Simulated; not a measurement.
# Geometry relaxation, with input and output: GeSiH4ClF3

System: GeSiH4ClF3.
Method: RKS PBE0/def2-SVP.

The input holds or restrains some coordinates. It belongs to a series of runs on one base structure; here: pulled along the bonds that form and break, towards end A.

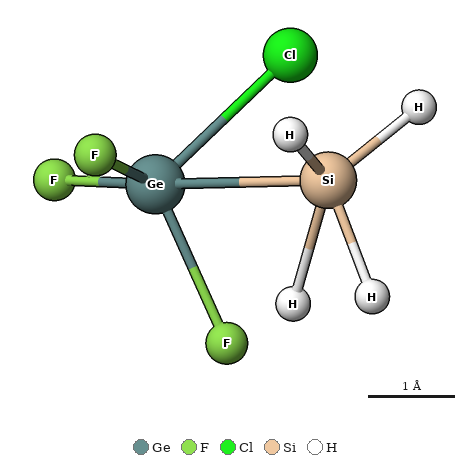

Figure 1. The input geometry (ball-and-stick view, seen at a tilt). Sticks mark near contacts. Bond lengths as drawn: Cl–Ge 2.22 Å, F–Ge 1.68 to 2.03 Å, Ge–Si 2.61 Å and H–Si 1.46 to 1.71 Å.

### Input
```yaml
crystal:
  periodic: [false, false, false]
  atoms:
    - { symbol: Ge, position_ang: [0.0, 0.0, 0.0] }
    - { symbol: F, position_ang: [0.0, 0.0, 2.03] }
    - { symbol: F, position_ang: [1.5842, 0.0, -0.5594] }
    - { symbol: F, position_ang: [-0.7913, 1.3709, -0.5594] }
    - { symbol: Cl, position_ang: [-1.0456, -1.8115, -0.7393] }
    - { symbol: Si, position_ang: [0.9712, -2.2785, 0.823] }
    - { symbol: H, position_ang: [0.0535, -3.3567, 0.4665] }
    - { symbol: H, position_ang: [2.266, -2.5133, 0.1906] }
    - { symbol: H, position_ang: [1.1381, -2.2419, 2.273] }
    - { symbol: H, position_ang: [0.4676, -1.097, 1.9472] }
basis:
  gaussian: { orbitals: def2-SVP }
hamiltonian:
  xc: pbe0
relax:
  f_tol: 0.15
  max_steps: 25
  restrain:
    - { distance: [0, 5], at: 3.51, k: 30.0 }
    - { distance: [9, 1], at: 2.12, k: 30.0 }
    - { distance: [0, 1], at: 1.68, k: 30.0 }
    - { distance: [9, 5], at: 1.46, k: 30.0 }
```

Hardware: 4 threads of Arm Neoverse V2, 24 GiB of memory available, shared host.

Run as:
```bash
dft run input.yaml --threads 4 --pin off --max-ram 5120MiB --backend cpu --events-out ev --progress --plain --runs-dir out
```

### The program's output
```
The last accepted step is kept in [file] (removed where the run ends without a failure and the disk answers)
Engine: dft, aarch64-unknown-linux-gnu
Functional definition: PBE0
  parameter a = 0.25
  parameter kappa = 0.804
  parameter beta = 0.06672455060314922
  exchange = (1 - a)*pbe_x(kappa = kappa, mu = beta*pi^2/3) + a*exact_x
  correlation = pbe_c(beta = beta)
1315 factors; integrals over basis functions are off by at most 5.6e-4 eV
mean field evaluation 1: about -85086.4461 eV, gradient 5.0e1 eV
mean field evaluation 2: about -85080.7877 eV, gradient 8.1e1 eV
mean field evaluation 4: about -85090.5017 eV, gradient 2.8e0 eV
mean field evaluation 8: about -85090.5415 eV, gradient 7.7e-2 eV
mean field evaluation 16: about -85090.5415 eV, gradient 1.8e-5 eV
mean field -85090.54152321 eV, -3127.0197245375 hartree, gradient 1.8e-5 eV, S^2 0.000000; 0 other end points of the search recorded, 0 dependent functions left out
the calculation of the forces begins
reference -85090.54154968 eV, -3127.0197255100 hartree; 47, 47 occupied and 83, 83 virtual orbitals, 1315 factors
relax step   1: F+E_penalty+E_count = -85090.54152321 eV  Δ(F+E_penalty+E_count) = +0.000e0 eV  max|allowed force component| = 3.867e0 eV/Å  E_restraint = 27.72556176 eV  max|allowed force component, restraints' pulls added| = 2.901e1 eV/Å  Δτ_max = 0.0000 Å  (28 SCF iters, accepted)
  distance Ge 0 - Si 5 = 2.6100 Å
  distance H 9 - F 1 = 1.1954 Å
  distance Ge 0 - F 1 = 2.0300 Å
  distance H 9 - Si 5 = 1.7069 Å
these checks for a lower state are left out or cut short: starts, cluster_reference, orbital_swaps, neighbouring_geometries, increment
1315 factors; integrals over basis functions are off by at most 4.9e-4 eV
mean field -85090.75768927 eV, -3127.0276684935 hartree, gradient 1.5e-5 eV, S^2 0.000000; 0 other end points of the search recorded, 0 dependent functions left out
[... from here on the field's lines of each further geometry are left out, up to the last ...]
relax step   2: F+E_penalty+E_count = -85090.75768927 eV  Δ(F+E_penalty+E_count) = -2.162e-1 eV  max|allowed force component| = 5.609e0 eV/Å  E_restraint = 12.80108063 eV  max|allowed force component, restraints' pulls added| = 2.089e1 eV/Å  Δτ_max = 0.1949 Å  (38 SCF iters, accepted)
relax step   3: F+E_penalty+E_count = -85091.38116650 eV  Δ(F+E_penalty+E_count) = -6.235e-1 eV  max|allowed force component| = 6.106e0 eV/Å  E_restraint = 3.76792162 eV  max|allowed force component, restraints' pulls added| = 9.081e0 eV/Å  Δτ_max = 0.1948 Å  (35 SCF iters, accepted)
relax step   4: F+E_penalty+E_count = -85092.66757374 eV  Δ(F+E_penalty+E_count) = -1.286e0 eV  max|allowed force component| = 4.272e0 eV/Å  E_restraint = 0.40561129 eV  max|allowed force component, restraints' pulls added| = 2.485e0 eV/Å  Δτ_max = 0.1948 Å  (30 SCF iters, accepted)
relax step   5: F+E_penalty+E_count = -85093.77497845 eV  Δ(F+E_penalty+E_count) = -1.107e0 eV  max|allowed force component| = 2.187e0 eV/Å  E_restraint = 0.09467664 eV  max|allowed force component, restraints' pulls added| = 1.814e0 eV/Å  Δτ_max = 0.1949 Å  (30 SCF iters, accepted)
relax step   6: F+E_penalty+E_count = -85094.50524034 eV  Δ(F+E_penalty+E_count) = -7.303e-1 eV  max|allowed force component| = 1.282e0 eV/Å  E_restraint = 0.04197117 eV  max|allowed force component, restraints' pulls added| = 1.282e0 eV/Å  Δτ_max = 0.1977 Å  (29 SCF iters, accepted)
relax step   7: F+E_penalty+E_count = -85094.92762575 eV  Δ(F+E_penalty+E_count) = -4.224e-1 eV  max|allowed force component| = 6.642e-1 eV/Å  E_restraint = 0.01315666 eV  max|allowed force component, restraints' pulls added| = 6.642e-1 eV/Å  Δτ_max = 0.1950 Å  (29 SCF iters, accepted)
relax step   8: F+E_penalty+E_count = -85095.12220562 eV  Δ(F+E_penalty+E_count) = -1.946e-1 eV  max|allowed force component| = 5.597e-1 eV/Å  E_restraint = 0.00681885 eV  max|allowed force component, restraints' pulls added| = 2.313e-1 eV/Å  Δτ_max = 0.1999 Å  (30 SCF iters, accepted)
the calculation of the forces begins
reference -85095.17109196 eV, -3127.1898580507 hartree; 47, 47 occupied and 83, 83 virtual orbitals, 1315 factors
relax step   9: F+E_penalty+E_count = -85095.17106378 eV  Δ(F+E_penalty+E_count) = -4.886e-2 eV  max|allowed force component| = 6.053e-1 eV/Å  E_restraint = 0.00926984 eV  max|allowed force component, restraints' pulls added| = 1.007e-1 eV/Å  Δτ_max = 0.1998 Å  (29 SCF iters, accepted)
```

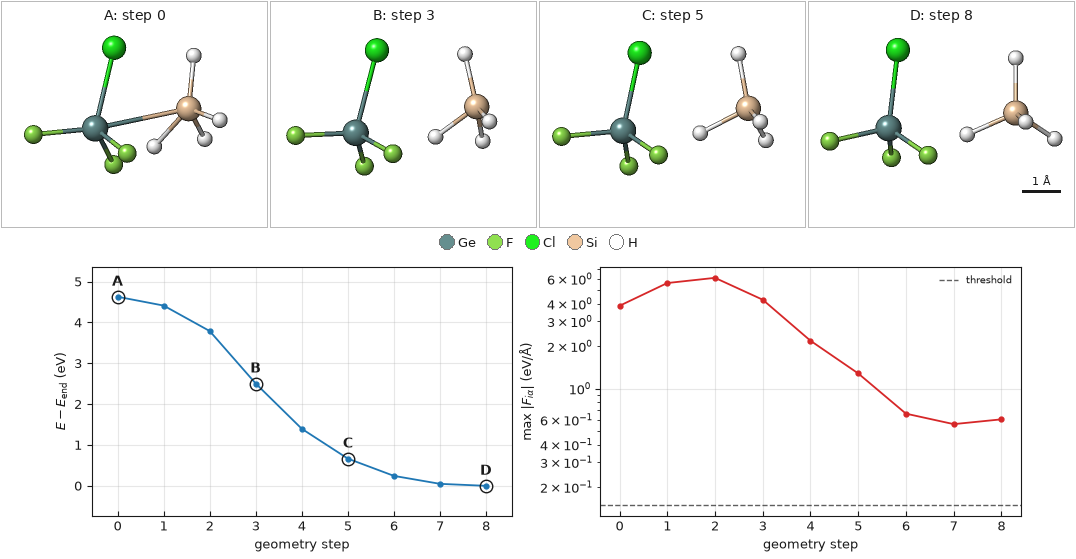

Figure 2. Frames of the restrained relaxation (ball-and-stick view, seen at a tilt) above the curves, on which the letters mark them (the first geometry is step 0 here and step 1 in the log).

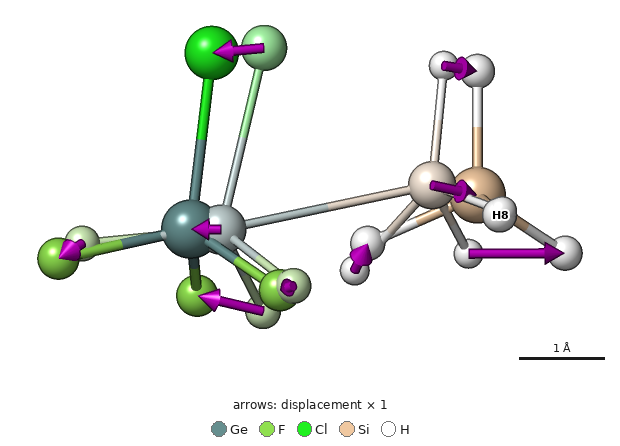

Figure 3. Start (faint) and end (solid) with the displacements as pink arrows, at true length (ball-and-stick view, seen at a tilt). The two geometries are laid on each other by the best rigid fit. After 8 geometry steps the energy has fallen by 4.630 eV. Largest force component: 3.9 eV/Å at the start, 0.61 eV/Å at the end. The atom that moves furthest after the best rigid fit is H9 (1.14 Å). Largest moves by element: H 1.14 Å, F 0.82 Å, Si 0.64 Å, Cl 0.62 Å, Ge 0.36 Å. Among the contacts that change: Ge1–Si6 2.610 → 3.522 Å, Ge1–F2 2.030 → 1.696 Å, Si6–H10 1.707 → 1.472 Å, Ge1–Cl5 2.218 → 2.104 Å. Bonds break: Ge1–Si6 (2.61 → 3.52 Å). Among the angles that change: H9–Si6–H10 50.4° → 106.6°, H8–Si6–H10 131.2° → 110.7°, H7–Si6–H10 119.1° → 109.4°. (Atoms are counted from 1 in the order of the input.)

```
  distance Ge 0 - Si 5 = 3.5219 Å
  distance H 9 - F 1 = 2.1281 Å
  distance Ge 0 - F 1 = 1.6960 Å
  distance H 9 - Si 5 = 1.4725 Å
1315 factors; integrals over basis functions are off by at most 6.7e-4 eV
mean field -85095.17106378 eV, -3127.1898570155 hartree, gradient 7.0e-6 eV, S^2 0.000000; 1 other end points of the search recorded, 0 dependent functions left out
the calculation of the forces begins
reference -85095.17109196 eV, -3127.1898580507 hartree; 47, 47 occupied and 83, 83 virtual orbitals, 1315 factors
Total energy: -85095.17109196 eV, -3127.1898580507 hartree
Atom 0 at    -0.226583     0.264406    -0.077139 Å, force     0.000813     0.331771    -0.605251 eV/Å
Atom 1 at    -0.494898     0.494238     1.581611 Å, force    -0.189193     0.257548     0.403064 eV/Å
Atom 2 at     1.441596     0.118631    -0.418064 Å, force    -0.066629    -0.002663     0.032625 eV/Å
Atom 3 at    -0.684706     1.747242    -0.794134 Å, force    -0.025650    -0.068627    -0.012170 eV/Å
Atom 4 at    -1.361034    -1.293738    -0.920058 Å, force     0.033689     0.045463     0.028518 eV/Å
Atom 5 at     1.195285    -2.653915     1.288700 Å, force     0.381191    -0.589533     0.102429 eV/Å
Atom 6 at     0.189303    -3.647465     0.815861 Å, force    -0.007044    -0.015477     0.039111 eV/Å
Atom 7 at     2.250050    -2.478223     0.249589 Å, force    -0.036550     0.003961     0.025258 eV/Å
Atom 8 at     1.811447    -3.104671     2.574922 Å, force    -0.009048    -0.034441    -0.070580 eV/Å
Atom 9 at     0.523239    -1.374505     1.570914 Å, force    -0.081579     0.071998     0.056997 eV/Å
Dipole moment:    -0.075348    -0.296442    -0.009996 e Å
```

### Trajectory as extended XYZ (Å, eV, eV/Å), 9 frames, from step=1 to step=9
```
10
Properties=species:S:1:pos:R:3:forces:R:3 step=1 energy=-85090.54152
Ge    0.0000    0.0000    0.0000   -0.1423  -3.8671   2.1787
F     0.0000    0.0000    2.0300   -0.4544   0.8495   0.6346
F     1.5842    0.0000   -0.5594    2.0541   1.5257  -1.6594
F    -0.7913    1.3709   -0.5594   -0.4009   0.8788  -0.0159
Cl   -1.0456   -1.8115   -0.7393   -2.6804   1.3957  -2.6895
Si    0.9712   -2.2785    0.8230    0.4833  -1.0557  -0.7320
H     0.0535   -3.3567    0.4665    0.4207  -0.9060   0.9494
H     2.2660   -2.5133    0.1906    0.5975   0.0941   0.0071
H     1.1381   -2.2419    2.2730    0.5027  -0.4892   1.5988
H     0.4676   -1.0970    1.9472   -0.3803   1.5741  -0.2719
10
Properties=species:S:1:pos:R:3:forces:R:3 step=2 energy=-85090.75769
Ge   -0.0436    0.1090    0.0309    1.3761  -5.6095   3.1205
F    -0.0571    0.1315    1.9631   -0.7914   1.8703  -1.6715
F     1.5735    0.0236   -0.5686   -0.0231   1.0259  -0.3673
F    -0.8155    1.4192   -0.5741   -1.1235   2.2112  -0.6975
Cl   -1.0703   -1.7789   -0.7657   -1.2128   2.3342  -1.2373
Si    1.0378   -2.4392    0.9108    0.0184   0.3482  -0.1539
H     0.0525   -3.3837    0.4788   -0.1700  -1.1015   0.6004
H     2.2853   -2.5176    0.1886    0.7692   0.2107  -0.0934
H     1.1494   -2.2534    2.3153    1.1122  -1.4727   2.6183
H     0.5316   -1.2383    1.8930    0.0448   0.1831  -2.1183
10
Properties=species:S:1:pos:R:3:forces:R:3 step=3 energy=-85091.38117
Ge   -0.0813    0.1864    0.0756    2.1773  -6.1064   2.0750
F    -0.1242    0.2896    1.8712   -0.5307   1.3602  -1.6675
F     1.5541    0.0314   -0.5594   -1.1224   0.8725   0.3678
F    -0.8355    1.4565   -0.5887   -1.4656   2.8246  -1.1836
Cl   -1.0759   -1.7400   -0.7701   -0.4833   2.6696  -0.4030
Si    1.0931   -2.5624    0.9808    0.1406   0.0211  -0.2647
H     0.0457   -3.3977    0.4841   -0.3396  -1.0048   0.4236
H     2.2968   -2.5121    0.1863    0.6707   0.3059  -0.1479
H     1.1719   -2.2860    2.3595    1.4786  -2.0625   3.0639
H     0.5989   -1.3937    1.8330   -0.5256   1.1197  -2.2636
10
Properties=species:S:1:pos:R:3:forces:R:3 step=4 energy=-85092.66757
Ge   -0.1207    0.2292    0.0818    1.2231  -4.2721  -0.8994
F    -0.1782    0.4205    1.7677   -0.3194   0.8158   0.3470
F     1.5089    0.0614   -0.5339   -0.9979   0.6890   0.4578
F    -0.8683    1.5270   -0.6246   -0.6920   1.5297  -0.6282
Cl   -1.0915   -1.6408   -0.7757   -0.0542   2.2298   0.1478
Si    1.1666   -2.7173    1.0733    0.0100   0.4838  -0.0195
H     0.0387   -3.4332    0.5042   -0.0897  -0.7341   0.3323
H     2.3146   -2.4980    0.1840    0.2534   0.0639   0.0734
H     1.2457   -2.4034    2.4714    1.3018  -2.0298   2.0670
H     0.6279   -1.4733    1.7241   -0.6351   1.2240  -1.8783
10
Properties=species:S:1:pos:R:3:forces:R:3 step=5 energy=-85093.77498
Ge   -0.1456    0.2218    0.0515    0.4953  -2.1867  -0.6540
F    -0.2075    0.4773    1.7324   -0.2629   0.5099   0.2018
F     1.4794    0.1023   -0.5194   -0.4438   0.4527   0.2196
F    -0.8807    1.5671   -0.6482   -0.2268   0.6603  -0.2466
Cl   -1.1183   -1.5463   -0.7831   -0.1377   1.2758   0.0868
Si    1.1972   -2.7667    1.1330   -0.3902   1.3297   0.2324
H     0.0544   -3.4752    0.5392    0.1174  -0.6567   0.3065
H     2.3209   -2.5042    0.2022    0.1646  -0.2070   0.1946
H     1.3299   -2.5474    2.5722    0.9911  -1.7434   1.0267
H     0.6140   -1.4568    1.5924   -0.3069   0.5653  -1.3677
10
Properties=species:S:1:pos:R:3:forces:R:3 step=6 energy=-85094.50524
Ge   -0.1684    0.2278    0.0207    0.2954  -0.7484  -0.3287
F    -0.2384    0.5168    1.6984   -0.2319   0.3244   0.1551
F     1.4592    0.1428   -0.5134   -0.1462   0.2973   0.0782
F    -0.8878    1.6061   -0.6644   -0.0490   0.2811  -0.1344
Cl   -1.1510   -1.4720   -0.7916   -0.3368   0.4607  -0.1038
Si    1.1982   -2.7504    1.1757   -0.3772   1.1282   0.3835
H     0.0843   -3.5328    0.5815    0.2579  -0.4561   0.3130
H     2.3335   -2.5362    0.2335    0.0859  -0.2728   0.2453
H     1.4179   -2.7082    2.6463    0.6351  -1.2817   0.1565
H     0.5961   -1.4221    1.4855   -0.1332   0.2673  -0.7647
10
Properties=species:S:1:pos:R:3:forces:R:3 step=7 energy=-85094.92763
Ge   -0.1889    0.2532   -0.0115    0.1330  -0.1843  -0.4377
F    -0.2739    0.5416    1.6610   -0.2151   0.2535   0.3266
F     1.4460    0.1865   -0.5119   -0.0763   0.1742   0.0235
F    -0.8897    1.6521   -0.6859    0.0109   0.1405  -0.1180
Cl   -1.2042   -1.4146   -0.8131   -0.2561   0.2040  -0.0848
Si    1.1900   -2.7113    1.2157   -0.0317   0.1702   0.4186
H     0.1279   -3.5919    0.6370    0.2539  -0.1557   0.2770
H     2.3462   -2.5799    0.2772   -0.0014  -0.1536   0.2219
H     1.5067   -2.8787    2.6781    0.2769  -0.6642  -0.3371
H     0.5836   -1.3848    1.4256   -0.0941   0.2154  -0.2901
10
Properties=species:S:1:pos:R:3:forces:R:3 step=8 energy=-85095.12221
Ge   -0.2039    0.2678   -0.0447   -0.1066   0.1534  -0.5597
F    -0.3899    0.5242    1.6219   -0.1572   0.2450   0.4232
F     1.4456    0.1994   -0.4813   -0.0143   0.0145   0.0389
F    -0.8126    1.7012   -0.7433    0.0181   0.0645  -0.0689
Cl   -1.2973   -1.3424   -0.8485   -0.0512   0.0611  -0.0276
Si    1.1951   -2.6827    1.2553    0.2100  -0.4024   0.2178
H     0.1668   -3.6288    0.7265    0.0968  -0.0307   0.1394
H     2.3272   -2.5802    0.2886   -0.0090  -0.0178   0.0936
H     1.6446   -3.0195    2.6446    0.0844  -0.2313  -0.1994
H     0.5679   -1.3669    1.4530   -0.0711   0.1436  -0.0573
10
Properties=species:S:1:pos:R:3:forces:R:3 step=9 energy=-85095.17106
Ge   -0.2266    0.2644   -0.0771    0.0008   0.3318  -0.6053
F    -0.4949    0.4942    1.5816   -0.1892   0.2575   0.4031
F     1.4416    0.1186   -0.4181   -0.0666  -0.0027   0.0326
F    -0.6847    1.7472   -0.7941   -0.0256  -0.0686  -0.0122
Cl   -1.3610   -1.2937   -0.9201    0.0337   0.0455   0.0285
Si    1.1953   -2.6539    1.2887    0.3812  -0.5895   0.1024
H     0.1893   -3.6475    0.8159   -0.0070  -0.0155   0.0391
H     2.2500   -2.4782    0.2496   -0.0365   0.0040   0.0253
H     1.8114   -3.1047    2.5749   -0.0090  -0.0344  -0.0706
H     0.5232   -1.3745    1.5709   -0.0816   0.0720   0.0570
```

### Summary

| quantity | value |
| --- | --- |
| outcome | converged under the restraints of the input |
| total energy | −85095.1711 eV |
| mean-field energy | −85095.1711 eV |
| largest force (length of the vector) at the end, held atoms and coordinates included | 0.709 eV/Å |
| wall time | 26 s (CPU time 98 s) |
| peak memory | 0.37 GiB |
